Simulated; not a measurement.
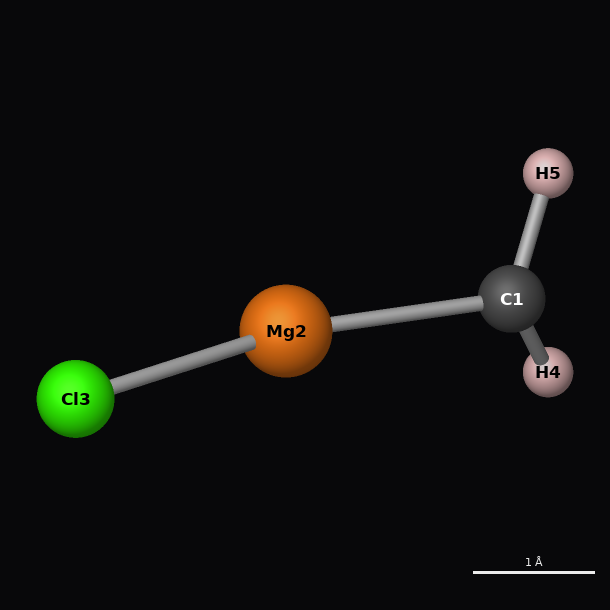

Numbered structure. State: charge −1, singlet. The geometry was computed by an optimisation with PBE0-D4/def2-TZVPD. No frequency run is at hand to confirm it as a minimum.

### Which bond is the longest?

Mg2–Cl3, 2.296 Å.

The PBE0-D4/def2-TZVPD relaxation behind this (5 atoms in its input) took 25 s on 2 threads of Arm Neoverse V2. The host was shared, and the program was a development build.
